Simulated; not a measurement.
# NiPt: a trial structure relaxed, part 3 of 3

Where does this trial cell of NiPt go when cell and atoms are let free?

DFT PBE, scalar-relativistic, plane waves, PAW. The steps go on from the part before.

### Step 4. Final relaxation

The end of the coarse run is made exact in the group found at a tolerance of 0.06 Å and reduced to its primitive cell.

input.yaml

```yaml
crystal:
  lattice:
    - [2.6384705949, 0.0, 0.0]
    - [-1.3192352975, 2.2849825624, 0.0]
    - [0.0, 0.0, 4.9943415028]
  atoms:
    - { symbol: Ni, position: [0.0, 0.0, 0.5], spin: 0.88 }
    - { symbol: Pt, position: [0.0, 0.0, 0.0], spin: 0.37 }
basis:
  ecutwfc: 420
kpoints:
  mp_grid: { grid: [24, 24, 12] }
hamiltonian:
  xc: pbe
scf:
  occupations: { method: gaussian, width: 0.1 }
output:
  forces: true
  stress: true
  eigenvalues: true
  populations: true
  write_density: true
  write_potential: true
  elf: true
  volumetric_format: npy
magnetization:
  spin_polarized: true
relax:
  adjacent_minimum: "off"
  f_tol: 0.01
  max_steps: 80
  cell: { stress_tol: 0.05 }
```

On the command line:

```bash
$ dft run input.yaml --threads 1 --pin off --max-ram 2560MiB --backend cpu --events-out ev --progress --plain --runs-dir out
```

Output:

```text
Warning: RAYON_NUM_THREADS=1 ignored (pool sized by the plan → 1); use --threads N
Engine: dft, x86_64-unknown-linux-gnu
Pseudopotentials: kind: paw
Pseudopotential: Ni, paw, valence charge 18, recommended cutoff 420 eV (normal), Ni.paw
Pseudopotential: Pt, paw, valence charge 18, recommended cutoff 420 eV (normal), Pt.paw
Functional definition: PBE
  parameter kappa = 0.804
  parameter beta = 0.06672455060314922
  exchange = pbe_x(kappa = kappa, mu = beta*pi^2/3)
  correlation = pbe_c(beta = beta)
Crystal: 2 atoms, lattice volume = 30.110 Å³
Basis set: ecut = 420 eV, 623 PW (Γ), exchange–correlation on 36×36×72 points (8 copies of the dense FFT grid, shifted against one another)
Bands: 23, of which v1, the nominal top of the filled ones, is band 18 counted from 1 (17 counted from 0)
Symmetry: 24 space group operations
Space group: P6/mmm (ITA 191), of the structure as read, at distance tolerance 3.1e-5 Å
Magnetic group: BNS 191.233 (UNI 1463), of the structure as read, at distance tolerance 3.1e-5 Å
k-points: 427 of 6912
Non-local potential: Ni, projectors of the file, l = 0: 3, l = 1: 2, l = 2: 3, l = 3: 1
Non-local potential: Pt, projectors of the file, l = 0: 3, l = 1: 2, l = 2: 2, l = 3: 1
PAW form: soft (Blöchl's): semilocal exchange-correlation on the pseudo side does not see the compensation charge
PAW one-centre angular grid: Ni, 590 points (default); XC on 64 Gauss nodes
PAW one-centre angular grid: Pt, 590 points (default); XC on 64 Gauss nodes
Initial density: superposition of atomic densities (chi_scale 0.1, normalization cell)
Starting moments: Σ|m| = 1.25 μB on 2 of 2 sites
Initial wavefunctions: pseudopotential atomic-orbital guess
Functional: x = pbe(κ = 0.804, μ = 0.2195149727645171), c = pbe(β = 0.06672455060314922)
SCF iter   1: F=—  HF=-18360.871539 eV  |F-HF|=—  |Δ(HF+E_count)|=         —  Δρ=4.58e-2 (↑4.58e-2 ↓3.81e-2)  dr2=3.18e0  dr2_m=1.54e-2  M=1.067 μB ∫|m|=1.112 μB  β_m=0.30  ethr=3.10e-3  ⟨swp⟩=4.9  Hψ=73357  notcnv=0
Mixer restart at iter 1: flushing history
preconditioner: auto → Kerker (q_TF=auto, 2.811 Å⁻¹)  [metal: Δε(μ)=0.002 eV  Ē_g=9.066 eV  σ=0.100 eV  W_gap=0.01  n_scr=10 (ndim 8)  ℏωp=30.3 eV  f_vac=0.000  D(μ)=3.19/eV (n_scr^D=36)]
spin=Collinear: Kerker preconditioning applied to the charge; magnetization (m = ρ↑ − ρ↓) channel mixes plain (no charge-response kernel on spin).
SCF iter   2: F=—  HF=-18361.402063 eV  |F-HF|=—  |Δ(HF+E_count)|=   5.31e-1  Δρ=3.31e-2 (↑3.31e-2 ↓2.96e-2)  dr2=2.07e0  dr2_m=4.62e-3  M=1.013 μB ∫|m|=1.070 μB  β_m=0.65  ethr=3.10e-3  ⟨swp⟩=2.0  Hψ=29918  notcnv=0  defer=450
SCF iter   3: F=—  HF=-18362.009113 eV  |F-HF|=—  |Δ(HF+E_count)|=   6.07e-1  Δρ=1.17e-2 (↑9.75e-3 ↓1.17e-2)  dr2=1.73e-1  dr2_m=1.20e-2  M=0.818 μB ∫|m|=0.904 μB  β_m=0.82  ethr=3.10e-3  ⟨swp⟩=3.0  Hψ=36473  notcnv=0  defer=451
SCF iter   4: F=—  HF=-18362.011550 eV  |F-HF|=—  |Δ(HF+E_count)|=         —  Δρ=7.97e-3 (↑7.97e-3 ↓5.84e-3)  dr2=4.77e-3  dr2_m=1.16e-2  M=0.692 μB ∫|m|=0.765 μB  β_m=0.82  ethr=4.81e-4  ⟨swp⟩=2.7  Hψ=41231  notcnv=0  defer=459
Mixer restart at iter 4: flushing history
SCF iter   5: F=—  HF=-18362.016959 eV  |F-HF|=—  |Δ(HF+E_count)|=   5.41e-3  Δρ=3.84e-3 (↑3.84e-3 ↓3.55e-3)  dr2=1.10e-2  dr2_m=3.32e-4  M=0.696 μB ∫|m|=0.764 μB  β_m=0.91  ethr=1.32e-5  ⟨swp⟩=1.7  Hψ=25156  notcnv=0  defer=458
SCF iter   6: F=—  HF=-18362.022230 eV  |F-HF|=—  |Δ(HF+E_count)|=   5.27e-3  Δρ=5.44e-3 (↑3.08e-3 ↓5.44e-3)  dr2=1.06e-2  dr2_m=4.46e-4  M=0.682 μB ∫|m|=0.748 μB  β_m=0.70  ethr=1.32e-5  ⟨swp⟩=2.0  Hψ=38642  notcnv=0  defer=459
SCF iter   7: F=—  HF=-18362.018726 eV  |F-HF|=—  |Δ(HF+E_count)|=   3.50e-3  Δρ=1.47e-3 (↑1.02e-3 ↓1.47e-3)  dr2=2.01e-3  dr2_m=1.79e-5  M=0.692 μB ∫|m|=0.757 μB  β_m=0.65  ethr=1.32e-5  ⟨swp⟩=2.0  Hψ=42215  notcnv=0  defer=458
SCF iter   8: F=—  HF=-18362.018529 eV  |F-HF|=—  |Δ(HF+E_count)|=   1.97e-4  Δρ=5.60e-4 (↑1.70e-4 ↓5.60e-4)  dr2=4.22e-5  dr2_m=2.50e-5  M=0.687 μB ∫|m|=0.752 μB  β_m=0.83  ethr=5.58e-6  ⟨swp⟩=1.6  Hψ=24045  notcnv=0  defer=452
SCF iter   9: F=—  HF=-18362.018579 eV  |F-HF|=—  |Δ(HF+E_count)|=   5.03e-5  Δρ=4.26e-4 (↑1.75e-4 ↓4.26e-4)  dr2=1.23e-5  dr2_m=2.33e-5  M=0.684 μB ∫|m|=0.749 μB  β_m=0.91  ethr=1.17e-7  ⟨swp⟩=2.4  Hψ=29497  notcnv=0  defer=451
SCF iter  10: F=—  HF=-18362.018579 eV  |F-HF|=—  |Δ(HF+E_count)|=   4.94e-7  Δρ=1.70e-4 (↑3.05e-5 ↓1.70e-4)  dr2=7.82e-6  dr2_m=2.49e-6  M=0.683 μB ∫|m|=0.747 μB  β_m=0.81  ethr=3.41e-8  ⟨swp⟩=2.0  Hψ=28212  notcnv=0  defer=451
SCF iter  11: F=—  HF=-18362.018578 eV  |F-HF|=—  |Δ(HF+E_count)|=   5.35e-7  Δρ=6.98e-5 (↑1.82e-5 ↓6.98e-5)  dr2=2.34e-6  dr2_m=2.10e-7  M=0.683 μB ∫|m|=0.747 μB  β_m=0.91  ethr=2.17e-8  ⟨swp⟩=1.0  Hψ=19642  notcnv=0  defer=451
SCF iter  12: F=—  HF=-18362.018578 eV  |F-HF|=—  |Δ(HF+E_count)|=   7.42e-8  Δρ=1.25e-5 (↑1.25e-5 ↓4.67e-6)  dr2=9.62e-8  dr2_m=5.35e-9  M=0.683 μB ∫|m|=0.747 μB  β_m=0.95  ethr=6.51e-9  ⟨swp⟩=1.3  Hψ=20086  notcnv=0  defer=451
SCF iter  13: F=—  HF=-18362.018578 eV  |F-HF|=—  |Δ(HF+E_count)|=  9.97e-10  Δρ=5.90e-6 (↑5.33e-6 ↓5.90e-6)  dr2=1.40e-10  dr2_m=8.63e-9  M=0.683 μB ∫|m|=0.747 μB  β_m=0.98  ethr=2.67e-10  ⟨swp⟩=1.8  Hψ=21781  notcnv=0  defer=451
SCF iter  14: F=-18362.018578 eV  HF=-18362.018578 eV  |F-HF|=2.91e-11  |Δ(HF+E_count)|=  6.26e-10  Δρ=3.79e-7 (↑3.79e-7 ↓2.47e-7)  dr2=7.50e-11  dr2_m=2.13e-12  M=0.683 μB ∫|m|=0.747 μB  ethr=1.00e-12  ⟨swp⟩=7.0  Hψ=111578  notcnv=0
the search or the solves at the SCF's close seem to have found levels that the self-consistency loop had missed (the run counts 1). By its estimate they hold under 1e-12 electrons; where the run keeps them, the occupations were computed again with them
SCF 1 converged in 14 iterations: F = -18362.018578 eV  dr2 = 7.50e-11
relax step   1: F+E_penalty+E_count = -18362.01857801 eV  Δ(F+E_penalty+E_count) = +0.000e0 eV  max|allowed force component| = 6.342e-29 eV/Å  Δτ_max = 0.0000 Å  P = -1.347 GPa  Ω = 30.110 Å³  (14 SCF iters, dr2 threshold 1.00e-7 eV, accepted)
[... 18 lines left out ...]
relax step   2: F+E_penalty+E_count = -18362.02060255 eV  Δ(F+E_penalty+E_count) = -2.025e-3 eV  max|allowed force component| = 6.574e-32 eV/Å  Δτ_max = 0.0000 Å  P = +0.774 GPa  Ω = 29.789 Å³  energy of the carried Pulay correction = +1.447e-4 eV  (9 SCF iters, dr2 threshold 2.00e-7 eV, accepted)
[... 14 lines left out ...]
relax step   3: F+E_penalty+E_count = -18362.02084206 eV  Δ(F+E_penalty+E_count) = -2.395e-4 eV  max|allowed force component| = 3.287e-32 eV/Å  Δτ_max = 0.0000 Å  P = -0.065 GPa  Ω = 29.926 Å³  energy of the carried Pulay correction = +8.686e-5 eV  (9 SCF iters, dr2 threshold 2.00e-7 eV, accepted)
[... 11 lines left out ...]
relax step   4: F+E_penalty+E_count = -18362.02085061 eV  Δ(F+E_penalty+E_count) = -8.551e-6 eV  max|allowed force component| = 1.007e-31 eV/Å  Δτ_max = 0.0000 Å  P = -0.001 GPa  Ω = 29.915 Å³  energy of the carried Pulay correction = +9.157e-5 eV  (7 SCF iters, dr2 threshold 3.49e-8 eV, accepted)
[... 14 lines left out ...]
relax step   5: F+E_penalty+E_count = -18362.02075358 eV  Δ(F+E_penalty+E_count) = +9.704e-5 eV  max|allowed force component| = 9.039e-32 eV/Å  Δτ_max = 0.0000 Å  P = +0.004 GPa  Ω = 29.915 Å³  stress off target by 8.86e-3 GPa  SCF on the basis re-selected at this cell (its energy is not comparable with the rows above)  (11 SCF iters)
basis re-selected at this cell: Δ(F+E_penalty+E_count) = +9.704e-5 eV, ΔP = +0.005 GPa vs the last step (what re-selecting the basis moved, of the pressure what is left beyond the Pulay correction that the steps carried, after the strain that the cell walked since its last selection, with what the two solves' SCF thresholds leave and, on support functions, any second-order correction that the steps lacked; it is no measure of the basis error at this ecutwfc). This SCF's stress stands 8.86e-3 GPa from its target on what of the cell is left free (relax.cell.stress_tol is 5.00e-2 GPa) and its largest allowed force component is 9.04e-32 eV/Å (relax.f_tol is 1.00e-2 eV/Å): within both
SCF converged after 11 iterations
Magnetization: 0.6687 μB (18.3343 up, 17.6657 down)
Absolute magnetization: 0.7331 μB (∫|ρ↑−ρ↓|, with the PAW one-centre terms)
Spin contamination: 0.0158 ħ² per cell (⟨S²⟩ above its minimum at these occupations)
Per-site moments (μB) at R_I (Å): [(0.6074676371145146, 1.0328758745955362), (0.08564040760038374, 1.0328758745955362)]
Free energy (F): -18362.020754 eV
Harris-Foulkes:  -18362.020754 eV  (|F-HF|=3.64e-12)
Internal energy: -18362.005394 eV  (E = F + TS)
E sigma→0 (E₀):  -18362.013074 eV
Entropy (-TS):   -0.015360 eV (-7.680 meV/atom)
Fermi energy:    17.660723 eV
--- Per-component energies (eV) ---
  E_band       = -512.891573
  E_kinetic    = 919.366465
  E_local      = -5505.133031  (includes V_loc(G=0)·N_el)
  E_nonlocal   = 840.159238
  E_hartree    = 2232.528948
  E_xc         = -345.131677
  E_vxc        = -410.181002  (∫ρ·V_xc dr)
  E_paw        = -11088.134041  (= ΣΔE_a)
  E_vpaw       = -822.161776  (= ΣTr[D̂ρ^β])
  E_aug_tail   = 0.000687  (compensation charges beyond the density's cutoff)
  E_ewald      = -5415.661983
  E_smearing   = -0.015360  (= −TS)
  E_closure    = -0.000000  (closes the sum)
  Σ components = -18362.020754   (vs F -18362.020754, Δ=0.00e0)
--- Forces (eV/Å), atoms counted from 1 ---
  atom   1  Ni    -0.00000000     0.00000000     0.00000000
  atom   2  Pt     0.00000000    -0.00000000     0.00000000
  max |Σ_I F_I| component: 8.22e-32 eV/Å
--- Stress (GPa, compression-positive) ---
        0.008857      -0.000000       0.000000
        0.000000       0.008857      -0.000000
        0.000000      -0.000000      -0.005350
  P = ⅓ Tr σ = 0.0041 GPa (0.041 kbar)
--- Band table (eV; the first three rows and the last of 854) ---
  k-point 0 ↑: bands = ["-85.4389", "-80.7711", "-45.8175", "-45.7951", "-45.7951", "-34.8347", "-34.7683", "-34.7683", "8.7142", "11.4089", "14.1449", "14.1449", "14.2398", "16.0391", "16.0391", "16.3000", "16.3000", "16.6634", "17.6438", "17.6438", "21.2579", "33.2294", "34.0818"]
  k-point 1 ↑: bands = ["-85.4389", "-80.7711", "-45.8174", "-45.7951", "-45.7951", "-34.8349", "-34.7683", "-34.7683", "8.7439", "11.4256", "14.1457", "14.1457", "14.1938", "16.0380", "16.0380", "16.3199", "16.3199", "16.5103", "17.6190", "17.6190", "21.5171", "32.9477", "34.0923"]
  k-point 2 ↑: bands = ["-85.4389", "-80.7711", "-45.8172", "-45.7950", "-45.7950", "-34.8354", "-34.7683", "-34.7683", "8.8273", "11.4756", "14.0535", "14.1478", "14.1478", "16.0350", "16.0350", "16.1567", "16.3784", "16.3784", "17.5470", "17.5470", "22.1966", "32.1803", "34.1215"]
  k-point 426 ↓: bands = ["-84.6898", "-80.6663", "-45.1559", "-45.1050", "-45.1050", "-35.1684", "-35.1684", "-34.6599", "13.7930", "13.7930", "13.8418", "13.8418", "15.3689", "16.5147", "16.5147", "16.5801", "16.5801", "16.7140", "23.5289", "23.7206", "24.4124", "24.4124", "26.5461"]
--- Relaxed structure (4 steps of the walk, 4 accepted, 1 SCFs on fresh bases) ---
  F+E_penalty+E_count = -18362.02075358 eV   max|allowed force component| = 9.039e-32 eV/Å   (the final SCF, on the basis selected at the relaxed cell)
  cell:  # Å, volume = 29.9145 Å³
    - [2.6263269550066948, 2.8734613851468045e-11, 5.444613152604785e-35]
    - [-1.3131634775282324, 2.2744658616652607, -1.4417750574082225e-33]
    - [2.061213605773341e-34, -3.091820408660014e-33, 5.007883028341993]
  atoms:
    - { symbol: Ni, position: [1.9690807602215633e-35, -1.1660718589057546e-37, 0.5] }
    - { symbol: Pt, position: [-1.969080760221558e-35, 1.166071858906787e-37, -1.0042249935645362e-37] }
--- Löwdin populations: 2 sites ---
  site symbol       q [e]    m [muB]
     0     Ni     17.7137     0.5859
     1     Pt     17.9575     0.1023
  spilling = 0.009134 (of n_electrons = 36.000000)
```

Run time: 3.6 min. Hardware: 1 thread of Intel Xeon Platinum 8259CL at 2.50GHz (Skylake/Cascade Lake), shared host; peak memory 0.78 GiB.

Relaxation path:

```
step  E - E(step 1) (eV/cell)  largest force component (eV/Å)  pressure (GPa)  volume (Å³)
   1                   0.0000                          0.0000           -1.35        30.11
   2                  -0.0020                          0.0000            0.77        29.79
   3                  -0.0023                          0.0000           -0.07        29.93
   4                  -0.0023                          0.0000            0.00        29.91
   5                  -0.0022                          0.0000            0.00        29.91
```

Step 1 is the start. Step 5 repeats the geometry before it on a plane-wave basis chosen anew for that cell, so its energy need not be comparable with the rows above.

|  | before | after | change |
| --- | --- | --- | --- |
| a (Å) | 2.638 | 2.626 | -0.5 % |
| b (Å) | 2.638 | 2.626 | -0.5 % |
| c (Å) | 4.994 | 5.008 | +0.3 % |
| volume (Å³/atom) | 15.06 | 14.96 | -0.6 % |
| shortest distance (Å) | 2.497 | 2.504 | +0.3 % |
| space group (0.01 Å) | P6/mmm | P6/mmm | same |

The run keeps the 24 symmetry operations of the start, so it could not have lowered the symmetry.

By site:

```
atom  moment in the atom's sphere (μB)  Löwdin electrons
 Ni1                              0.61             17.71
 Pt2                              0.09             17.96
```

The Löwdin counts miss 0.33 of the 36 electrons, which the atomic orbitals do not span, so they are no charges.

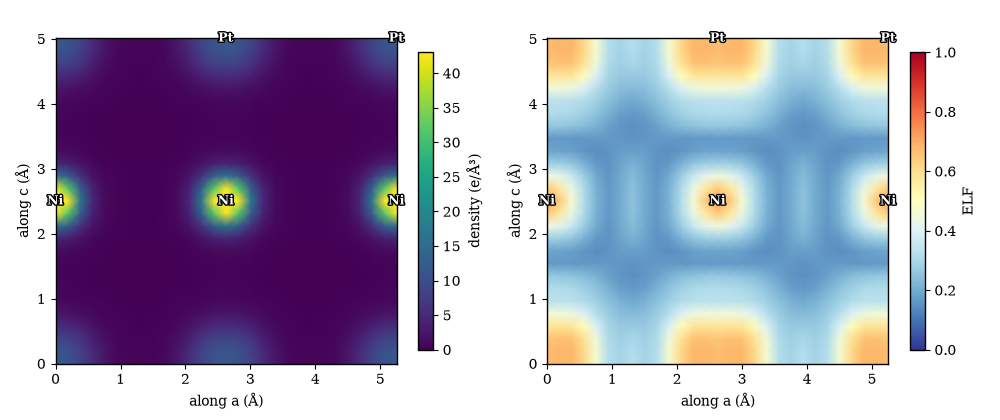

Density (left) and ELF (right) in a lattice plane of the grid's cell (edges 2.63 and 5.01 Å, at 0.000 of the third edge), which holds Ni and Pt. Only atoms in the plane are labelled; the density scale stops at 43.03 e/Å³. Both are smooth fields of the valence electrons: close to the nuclei they are not physical.

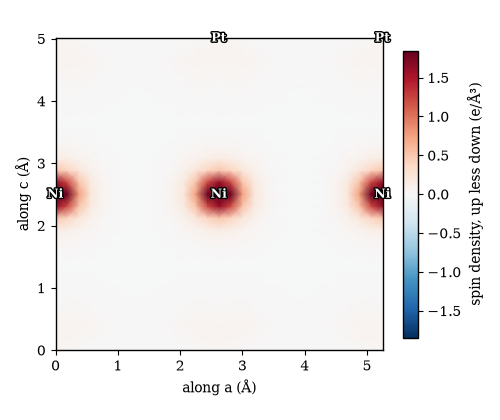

Spin density in a lattice plane of the grid's cell (edges 2.63 and 5.01 Å, at 0.000 of the third edge), which holds Ni and Pt.

### Step 5. Changed: lower_state_search standard

input.yaml

```yaml
crystal:
  lattice:
    - [2.626326955, 0.0, 0.0]
    - [-1.3131634775, 2.2744658617, 0.0]
    - [0.0, 0.0, 5.0078830283]
  atoms:
    - { symbol: Ni, position: [0.0, 0.0, 0.5], spin: 0.88 }
    - { symbol: Pt, position: [0.0, 0.0, 0.0], spin: 0.37 }
basis:
  ecutwfc: 420
kpoints:
  mp_grid: { grid: [24, 24, 12] }
hamiltonian:
  xc: pbe
scf:
  occupations: { method: gaussian, width: 0.1 }
  lower_state_search: standard
output:
  forces: true
  eigenvalues: true
  stress: true
magnetization:
  spin_polarized: true
```

On the command line:

```bash
$ dft run input.yaml --threads 1 --pin off --max-ram 2560MiB --backend cpu --events-out ev --progress --plain --runs-dir out
```

Output, cut to the lines that bear on the results:

```text
Warning: RAYON_NUM_THREADS=1 ignored (pool sized by the plan → 1); use --threads N
[...]
[... 4 set-up lines as earlier in the session ...]
[...]
Crystal: 2 atoms, lattice volume = 29.915 Å³
[...]
Entropy (-TS):   -0.015360 eV (-7.680 meV/atom)
Fermi energy:    17.660707 eV
[...]
--- Forces (eV/Å), atoms counted from 1 ---
  atom   1  Ni     0.00000000     0.00000000     0.00000000
  atom   2  Pt     0.00000000     0.00000000     0.00000000
[...]
--- Stress (GPa, compression-positive) ---
        0.008961       0.000000       0.000000
        0.000000       0.008961       0.000000
        0.000000       0.000000      -0.005691
  P = ⅓ Tr σ = 0.0041 GPa (0.041 kbar)
--- Band table (eV; the first three rows and the last of 854) ---
[... band rows left out ...]
[...]
```

Wall time 64 s (1 thread of Intel Xeon Platinum 8259CL at 2.50GHz (Skylake/Cascade Lake), shared host); peak memory 0.76 GiB.

```
    run     ending  energy change  pressure (GPa)  gap (eV)  abs. moment (μB)  force (eV/Å)  cycles     time
 step 4  converged              0             0.0      0.00              0.73          0.00       -  3.6 min
variant  converged   0.0 meV/atom             0.0      0.00              0.73          0.00      14     64 s
```

The changed input (search for lower states) leaves the energy the same to the digits printed.

### Step 6. Results

The summary covers parts 1 to 3. Changes of volume or cell count from the first structure of part 1.

| quantity | value |
| --- | --- |
| symmetry at the end (tolerance 0.05 Å) | space group P6/mmm (No. 191) |
| conventional cell | a = 2.626 Å, b = 2.626 Å, c = 5.008 Å, α = 90.00°, β = 90.00°, γ = 120.00° |
| volume | 14.96 Å³/atom |
| energy over the elements | +0.36 eV/atom |
| gap on the mesh | none (metal) |
| total moment | 0.67 μB/cell |

**Reading.** The space group P6/mmm (No. 191) is kept, and the volume per atom grows by 13.1 % from the first guess. The formation energy is positive, so the separate elements lie lower. No finished test with a distortion of lower symmetry is shown, so the end may be a saddle point. The runs treat Pt without spin-orbit coupling. Other magnetic orders were not searched.
